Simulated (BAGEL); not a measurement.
# C2H4F2S (SMILES FC(F)CS) at PBE0/6-31G(d) (density fitting with qzvpp-jkfit, spherical functions)

Aim: the energy change on altering one bond length of C2H4F2S at PBE0/6-31G* (density fitting with qzvpp-jkfit, spherical functions), from 2 runs. 

The calculation is run with BAGEL 1.2.2.

29 further runs of the same task are left out: 2 that didn't finish, 27 set aside as unsound or not needed.

## (1) Starting point

C2H4F2S has 9 atoms, charge 0, and is taken as a singlet. SMILES: `FC(F)CS`. The coordinates come from a GFN2-xTB relaxation. This is one conformer, not always the lowest.

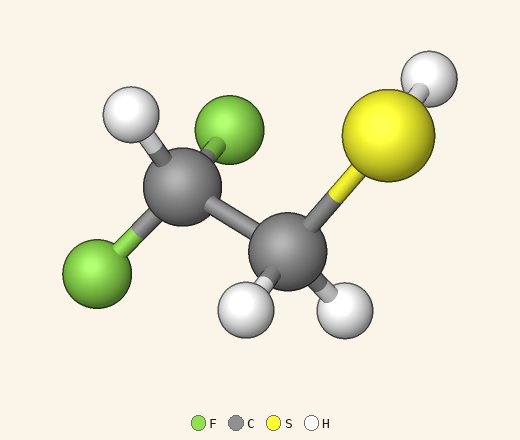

Viewed from a chosen angle; fluorine green, carbon grey, sulfur yellow, hydrogen white.

## (2) A single-point energy at PBE0/6-31G(d) (density fitting with qzvpp-jkfit, spherical functions)

dft.json reads:

```json
{ "bagel": [

{
  "title": "molecule",
  "basis": "6-31gs.json",
  "df_basis": "qzvpp-jkfit",
  "angstrom": true,
  "geometry": [
    { "atom": "F", "xyz": [       0.424230,      -0.379680,       1.610590 ] },
    { "atom": "C", "xyz": [       0.820440,      -0.248610,       0.321280 ] },
    { "atom": "F", "xyz": [       1.556360,      -1.350740,       0.039950 ] },
    { "atom": "C", "xyz": [      -0.380080,      -0.167190,      -0.604080 ] },
    { "atom": "S", "xyz": [      -1.224760,       1.437670,      -0.441220 ] },
    { "atom": "H", "xyz": [       1.479670,       0.630100,       0.257760 ] },
    { "atom": "H", "xyz": [      -0.042570,      -0.236570,      -1.636920 ] },
    { "atom": "H", "xyz": [      -1.077510,      -0.976460,      -0.386960 ] },
    { "atom": "H", "xyz": [      -1.555780,       1.291470,       0.839600 ] }
  ]
},

{
  "title": "ks",
  "xc_func": "pbe0"
},

{
  "title": "print",
  "file": "orbitals.molden",
  "orbitals": true
}

]}
```

The basis set 6-31G* is read from a file made from the Basis Set Exchange's data (not shown).

Launch:

```
BAGEL_NUM_THREADS=1 BAGEL dft.json > dft.out
```

What it wrote:

```text
* using 1 threads per process

  ===============================================================
  ===============================================================

  *** Geometry ***

  { "atom" : "F", "xyz" : [      0.801679,     -0.717491,      3.043574 ] },
  { "atom" : "C", "xyz" : [      1.550407,     -0.469805,      0.607131 ] },
  { "atom" : "F", "xyz" : [      2.941094,     -2.552529,      0.075495 ] },
  { "atom" : "C", "xyz" : [     -0.718247,     -0.315943,     -1.141546 ] },
  { "atom" : "S", "xyz" : [     -2.314461,      2.716803,     -0.833785 ] },
  { "atom" : "H", "xyz" : [      2.796171,      1.190716,      0.487096 ] },
  { "atom" : "H", "xyz" : [     -0.080446,     -0.447053,     -3.093330 ] },
  { "atom" : "H", "xyz" : [     -2.036199,     -1.845242,     -0.731248 ] },
  { "atom" : "H", "xyz" : [     -2.939998,      2.440525,      1.586614 ] },

  Number of auxiliary basis functions:      504

  Since a DF basis is specified, we compute 2- and 3-index integrals:
    o Being stored without compression. Storage requirement is 0.027 GB

  Number of basis functions:       82
  Number of electrons      :       50

    * METHOD: MOLECULE                             0.28

  *** Kohn-Sham DFT ***

    * Removing 17797 points whose weight is below 1.00e-10
    * Grid points: 116357

  === Nuclear Repulsion ===
   235.7734427577

       - DIIS with orbital gradients will be used.

  === KS iteration (pbe0 / 6-31gs.json) ===
      0       -643.53988767          0.13706784           0.41
      1       -590.05606009          0.16550603           0.38
      2       -471.96347071          0.22869807           0.39
      3       -661.50087515          0.12087376           0.39
      4       -656.74223180          0.13865068           0.38
      5       -665.70607141          0.10275563           0.38
      6       -666.84996498          0.09499378           0.39
      7       -619.25135907          0.17889021           0.38
      8       -675.70965276          0.02853789           0.39
      9       -675.78440222          0.02349418           0.38
     10       -676.03521996          0.00358203           0.38
     11       -676.03924548          0.00208886           0.38
     12       -676.04133376          0.00080737           0.37
     13       -676.04161164          0.00023504           0.38
     14       -676.04164263          0.00005746           0.38
     15       -676.04164443          0.00003537           0.39
     16       -676.04164493          0.00000941           0.38
     17       -676.04164496          0.00000615           0.37
     18       -676.04164498          0.00000170           0.38
     19       -676.04164498          0.00000076           0.38
     20       -676.04164498          0.00000025           0.38
     21       -676.04164498          0.00000011           0.38
     22       -676.04164498          0.00000005           0.38
     23       -676.04164498          0.00000002           0.38
     24       -676.04164498          0.00000001           0.39
     25       -676.04164498          0.00000000           0.38
    * SCF iteration converged.

    * Permanent dipole moment:
           (    0.088655,     0.021370,     0.156847) a.u.

    * METHOD: KS                                  10.61

    * METHOD: PRINT                                0.02

  ===============================================================
```

It took 11 s on 1 thread of Arm Neoverse V1, shared host; peak memory 0.47 GiB.

## (3) The distorted shape

input.json reads:

```json
{ "bagel": [

{
  "title": "molecule",
  "basis": "6-31gs.json",
  "df_basis": "qzvpp-jkfit",
  "angstrom": true,
  "geometry": [
    { "atom": "F", "xyz": [    1.384640,   -0.444816,    2.350873 ] },
    { "atom": "C", "xyz": [    1.780850,   -0.313746,    1.061563 ] },
    { "atom": "F", "xyz": [    2.516770,   -1.415876,    0.780233 ] },
    { "atom": "C", "xyz": [   -0.380080,   -0.167190,   -0.604080 ] },
    { "atom": "S", "xyz": [   -1.224760,    1.437670,   -0.441220 ] },
    { "atom": "H", "xyz": [    2.440080,    0.564964,    0.998043 ] },
    { "atom": "H", "xyz": [   -0.042570,   -0.236570,   -1.636920 ] },
    { "atom": "H", "xyz": [   -1.077510,   -0.976460,   -0.386960 ] },
    { "atom": "H", "xyz": [   -1.555780,    1.291470,    0.839600 ] }
  ]
},
{
  "title": "ks",
  "xc_func": "pbe0"
},
{
  "title": "print",
  "file": "orbitals.molden",
  "orbitals": true
}

]}
```

The basis set 6-31G* is read from a file made from the Basis Set Exchange's data (not shown).

Launch:

```
BAGEL_NUM_THREADS=1 BAGEL input.json > input.out
```

What it wrote:

```text
* using 1 threads per process

  ===============================================================
  ===============================================================

  *** Geometry ***

  { "atom" : "F", "xyz" : [      2.616590,     -0.840580,      4.442506 ] },
  { "atom" : "C", "xyz" : [      3.365319,     -0.592894,      2.006063 ] },
  { "atom" : "F", "xyz" : [      4.756006,     -2.675618,      1.474427 ] },
  { "atom" : "C", "xyz" : [     -0.718247,     -0.315943,     -1.141546 ] },
  { "atom" : "S", "xyz" : [     -2.314461,      2.716803,     -0.833785 ] },
  { "atom" : "H", "xyz" : [      4.611083,      1.067627,      1.886028 ] },
  { "atom" : "H", "xyz" : [     -0.080446,     -0.447053,     -3.093330 ] },
  { "atom" : "H", "xyz" : [     -2.036199,     -1.845242,     -0.731248 ] },
  { "atom" : "H", "xyz" : [     -2.939998,      2.440525,      1.586614 ] },

  Number of auxiliary basis functions:      504

  Since a DF basis is specified, we compute 2- and 3-index integrals:
    o Being stored without compression. Storage requirement is 0.027 GB

  Number of basis functions:       82
  Number of electrons      :       50

    * METHOD: MOLECULE                             0.28

  *** Kohn-Sham DFT ***

    * Removing 15266 points whose weight is below 1.00e-10
    * Grid points: 118888

  === Nuclear Repulsion ===
   202.7491521594

       - DIIS with orbital gradients will be used.

  === KS iteration (pbe0 / 6-31gs.json) ===
      0       -640.44137922          0.12254998           0.46
      1       -562.54499365          0.11402735           0.42
      2       -545.75278565          0.16874866           0.42
      3       -614.92020200          0.13091416           0.43
      4       -650.08850848          0.11917840           0.43
      5       -619.51198505          0.12724735           0.44
      6       -628.63458383          0.18302992           0.43
      7       -549.24254326          0.13574562           0.42
      8       -658.97089768          0.09582118           0.43
      9       -670.09760022          0.07334139           0.43
[... 17 lines of this table left out ...]
     27       -675.88730044          0.00000004           0.42
     28       -675.88730044          0.00000002           0.44
     29       -675.88730044          0.00000002           0.45
     30       -675.88730044          0.00000001           0.44
    * SCF iteration converged.

    * Permanent dipole moment:
           (    0.160757,    -0.143805,     0.086086) a.u.

    * METHOD: KS                                  14.01

    * METHOD: PRINT                                0.02

  ===============================================================
```

Run time: 15 s. Hardware: 1 thread of Arm Neoverse V1, shared host; peak memory 0.48 GiB.

## (4) Results

Level: PBE0/6-31G* (density fitting with qzvpp-jkfit, spherical functions).

| quantity | value |
| --- | --- |
| first shape: total energy | -676.04164 Eh |
| first shape: dipole moment | 0.46 D |
| first shape: HOMO energy | -7.22 eV |
| first shape: LUMO energy | 0.69 eV |
| first shape: HOMO–LUMO gap | 7.91 eV |
| distorted shape: total energy | -675.88730 Eh |
| distorted shape: dipole moment | 0.59 D |
| distorted shape: HOMO energy | -6.09 eV |
| distorted shape: LUMO energy | -2.46 eV |
| distorted shape: HOMO–LUMO gap | 3.63 eV |
| energy change with the C2–C4 bond stretched from 1.518 to 2.732 Å | 4.200 eV |

One bond (distorted shape) is far stretched, which a spin-restricted single reference describes badly; a broken-symmetry solution may lie lower. With the C2–C4 bond stretched from 1.518 to 2.732 Å the energy rises by 4.20 eV (97 kcal/mol). The first shape isn't relaxed at this level, so the change isn't measured from a minimum. A restricted reference can't describe the breaking bond well at this length.
